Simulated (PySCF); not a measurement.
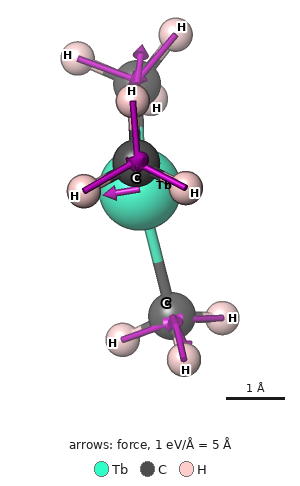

Starting geometry of C3H9Tb with the computed forces as purple arrows. Style: ball-and-stick. Shown from a free direction.

The start is a saddle point found before, displaced along its imaginary mode.

The calculation used RKS PBE, Tb lcecp-1-SVP with ECP54, C def2-SVP, H def2-SVP; non-relativistic Hamiltonian with scalar-relativistic core potentials; density fitting (PySCF).

Input
```
mol = gto.M(atom='''
Tb     0.00000     0.00000    -0.03360
C      2.40428    -0.02049     0.11871
H      2.84116     0.40069    -0.83202
H      2.82173     0.63152     0.93461
H      2.87694    -1.03119     0.25000
C     -1.18440     2.09241     0.11871
H     -1.76759     2.26017    -0.83202
H     -1.95778     2.12793     0.93461
H     -0.54543     3.00710     0.25000
C     -1.21988    -2.07192     0.11871
H     -1.07357    -2.66086    -0.83202
H     -0.86395    -2.75946     0.93461
H     -2.33151    -1.97591     0.25000''',
    basis={'Tb': 'lcecp-1-SVP', 'C': 'def2-SVP', 'H': 'def2-SVP'},
    ecp={'Tb': 'lcecp-1-SVP'},
    charge=0, spin=0)
mf = dft.RKS(mol, xc='PBE')
mf.grids.atom_grid = (50, 194)  # f atoms: at least (60, 302), unpruned
mf = mf.density_fit()  # Tb AutoAux, C def2-universal-JKFIT, H def2-universal-JKFIT
mf.conv_tol = 1e-08; mf.max_cycle = 55
mf.kernel(dm0)
# quasi-Newton relaxation in Cartesian coordinates to a largest gradient under 0.00045 Eh/bohr, steps kept in the point group
```

Launched with:
```bash
OMP_NUM_THREADS=2 python run.py
```

**Is this structure relaxed? If not, where do the atoms go?**

It isn't relaxed: the largest force vector, on H atoms, is 0.25 eV/Å. The final displacements have little in common with the starting forces (cosine between the two patterns 0.25). The energy falls by 20.6 kJ/mol in 20 geometry steps. The largest force component goes from 0.25 to 0.013 eV/Å. The atom that moves furthest after the best rigid fit is Tb1 (0.90 Å). Largest moves by element: Tb 0.90 Å, H 0.66 Å, C 0.25 Å. Near-neighbour distances that change, for instance: Tb1–C10 2.409 → 2.373 Å, C10–H11 1.128 → 1.116 Å, C10–H12 1.125 → 1.115 Å. Bond angles that change, for instance: C2–Tb1–C6 119.6° → 104.1°, Tb1–C10–H11 109.3° → 115.2°, Tb1–C10–H12 114.3° → 109.7°.

Cost: the PySCF run behind this (13 atoms in its input) took 1.9 min of wall time on 2 threads of Arm Neoverse V2. The host was shared with other jobs, which can slow a run.
